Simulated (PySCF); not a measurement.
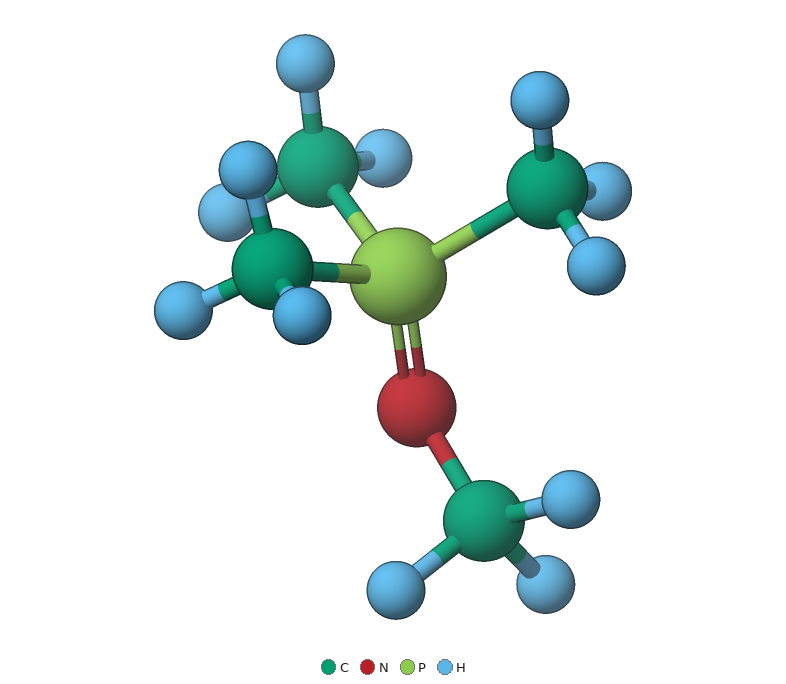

Geometry: a distorted geometry made from a computed GFN2-xTB structure, not a minimum. Properties computed with ωB97X-D/def2-SVPD, gas phase (PySCF 2.14.0). Excitations: vertical, linear response.

**Give the mean static polarisability at this level.**

89.2 bohr³.

**Give the lowest vertical singlet excitation at this level.**

5.32 eV.

**What is the dipole moment?**

3.87 D.

**Estimate the LUMO energy (Kohn–Sham orbital).**

1.91 eV.

The TDDFT wB97X-D/def2-SVPD run behind this (18 atoms in its input) took 34 s (wall time) on one thread of Arm Neoverse V1, with a peak memory of 0.93 GiB. The host was shared with other jobs, which can slow a run.
